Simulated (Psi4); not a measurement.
# RbF (SMILES [F][Rb]) at TPSS/def2-SVPD (core potential, sweep point 2)

Aim: the energy change on altering one bond length of RbF at TPSS/def2-SVPD (core potential, sweep point 2), from 2 runs. Input form: a Python script.

The calculation is run with Psi4 1.11.

## 1. The structure to begin with

RbF: 2 atoms, total charge 0, spin state singlet. As SMILES, `[F][Rb]`. Geometry: relaxed at PBE0-D4/def2-TZVP.

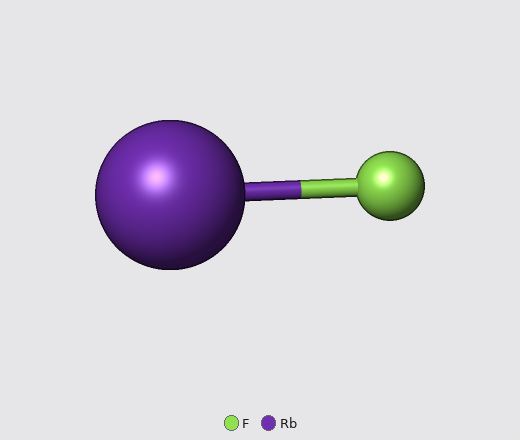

Viewed from a chosen angle; fluorine green, rubidium purple.

## 2. A single-point energy at TPSS/def2-SVPD (core potential, sweep point 2)

File calc.py:

```python
import psi4

psi4.set_memory(1600000000)
psi4.set_num_threads(1)
psi4.core.set_output_file('run.log', False)

mol = psi4.geometry("""
0 1
F      0.000000     0.000000    -0.070970
Rb     0.000000     0.000000     2.268560
units angstrom
symmetry c1
""")

psi4.set_options({
    'basis': 'def2-SVPD',
    'reference': 'rks',
    'puream': True,
    'scf_type': 'pk',
    'dft_radial_points': 99,
    'dft_spherical_points': 590,
})

e, wfn = psi4.energy("tpss", return_wfn=True)
print('E =', round(e, 9))
```

Started as:

```console
$ python calc.py
```

run.log, shortened:

```text
[...]
    !!!  WARNING: ECP capability is in beta. Please check occupations closely.  !!!
[...]
  Running in c1 symmetry.
[...]
  Nuclear repulsion =   18.321352606835564
[...]
  Multiplicity = 1
[...]
  Nalpha       = 9
  Nbeta        = 9
[...]
    Number of basis functions: 50
[...]
   @RKS iter   1:  -123.73094061600206   -5.55895e-01   1.35077e-02 ADIIS/DIIS
[...]
   @RKS iter   8:  -123.92212073426992   -2.06366e-07   6.43753e-07 DIIS
[...]
    Orbital Energies [Eh]
    ---------------------
    Doubly Occupied:
       1A    -24.211998     2A     -1.184349     3A     -0.841645
       4A     -0.579902     5A     -0.579902     6A     -0.563193
       7A     -0.166881     8A     -0.166881     9A     -0.166012
[...]
  @RKS Final Energy:  -123.92212073426992
   => Energetics <=
    Nuclear Repulsion Energy =             18.3213526068355641
    One-Electron Energy =                -217.7957175600986943
    Two-Electron Energy =                  89.8289666702261229
    DFT Exchange-Correlation Energy =     -14.2767224512329278
    Empirical Dispersion Energy =           0.0000000000000000
    VV10 Nonlocal Energy =                  0.0000000000000000
    Total Energy =                       -123.9221207342699245
[...]
 Multipole Moments:
 ------------------------------------------------------------------------------------
     Multipole            Electronic (a.u.)      Nuclear  (a.u.)        Total (a.u.)
 ------------------------------------------------------------------------------------
 L = 1.  Multiply by 2.5417464519 to convert [e a0] to [Debye]
 Dipole X            :          0.0000000            0.0000000            0.0000000
 Dipole Y            :         -0.0000000            0.0000000           -0.0000000
 Dipole Z            :         28.7612030          -25.2397745            3.5214286
 Magnitude           :                                                    3.5214286
[...]
```

On the terminal:

```text
E = -123.922120734
```

Run time: 9.6 s. Hardware: 1 thread of Intel Xeon at 2.70GHz, shared host; peak memory 0.59 GiB.

## 3. The distorted shape, same level

File run.py:

```python
import psi4

psi4.set_memory(1600000000)
psi4.set_num_threads(1)
psi4.core.set_output_file('output.dat', False)

molecule = psi4.geometry("""
0 1
F      0.000000     0.000000    -0.538840
Rb     0.000000     0.000000     2.268560
units angstrom
symmetry c1
""")

options = {'basis': 'def2-SVPD', 'puream': True, 'scf_type': 'pk', 'dft_radial_points': 99, 'dft_spherical_points': 590}
psi4.set_options(options)

e_tot = psi4.energy('tpss')
print(f'total energy {e_tot:.8f} hartree = {e_tot * 27.211386:.5f} eV')
```

Started as:

```console
$ python run.py
```

output.dat, shortened:

```text
[...]
    !!!  WARNING: ECP capability is in beta. Please check occupations closely.  !!!
[...]
  Running in c1 symmetry.
[...]
  Nuclear repulsion =   15.267989621810221
[...]
  Multiplicity = 1
[...]
  Nalpha       = 9
  Nbeta        = 9
[...]
    Number of basis functions: 50
[...]
   @RKS iter   1:  -123.71633929660545   -5.78388e-01   1.34510e-02 ADIIS/DIIS
[...]
   @RKS iter   9:  -123.90815834201742   -3.50501e-09   2.52014e-07 DIIS
[...]
    Orbital Energies [Eh]
    ---------------------
    Doubly Occupied:
       1A    -24.194483     2A     -1.216609     3A     -0.810988
       4A     -0.610356     5A     -0.610356     6A     -0.598491
       7A     -0.146593     8A     -0.139403     9A     -0.139403
[...]
  @RKS Final Energy:  -123.90815834201742
   => Energetics <=
    Nuclear Repulsion Energy =             15.2679896218102211
    One-Electron Energy =                -211.6736514203136323
    Two-Electron Energy =                  86.7342026233664853
    DFT Exchange-Correlation Energy =     -14.2366991668804879
    Empirical Dispersion Energy =           0.0000000000000000
    VV10 Nonlocal Energy =                  0.0000000000000000
    Total Energy =                       -123.9081583420174155
[...]
 Multipole Moments:
 ------------------------------------------------------------------------------------
     Multipole            Electronic (a.u.)      Nuclear  (a.u.)        Total (a.u.)
 ------------------------------------------------------------------------------------
 L = 1.  Multiply by 2.5417464519 to convert [e a0] to [Debye]
 Dipole X            :         -0.0000000            0.0000000           -0.0000000
 Dipole Y            :          0.0000000            0.0000000            0.0000000
 Dipole Z            :         34.7754939          -30.2873410            4.4881530
 Magnitude           :                                                    4.4881530
[...]
```

The script printed:

```text
total energy -123.90815834 hartree = -3371.71273 eV
```

Run time: 8.7 s. Hardware: 1 thread of Intel Xeon at 2.70GHz, shared host; peak memory 0.58 GiB.

## 4. What came out

At TPSS/def2-SVPD (core potential, sweep point 2):

| quantity | value |
| --- | --- |
| first shape: total energy | -123.92212 Eh |
| first shape: dipole moment | 8.95 D |
| first shape: HOMO energy | -4.52 eV |
| first shape: LUMO energy | -1.43 eV |
| first shape: HOMO–LUMO gap | 3.09 eV |
| distorted shape: total energy | -123.90816 Eh |
| distorted shape: dipole moment | 11.41 D |
| distorted shape: HOMO energy | -3.79 eV |
| distorted shape: LUMO energy | -1.81 eV |
| distorted shape: HOMO–LUMO gap | 1.98 eV |
| energy change with the F1–Rb2 bond stretched from 2.340 to 2.807 Å | 0.380 eV |

**Reading.** With the F1–Rb2 bond stretched from 2.340 to 2.807 Å the energy rises by 0.38 eV (8.8 kcal/mol). The first shape isn't relaxed at this level, so the change isn't measured from a minimum.
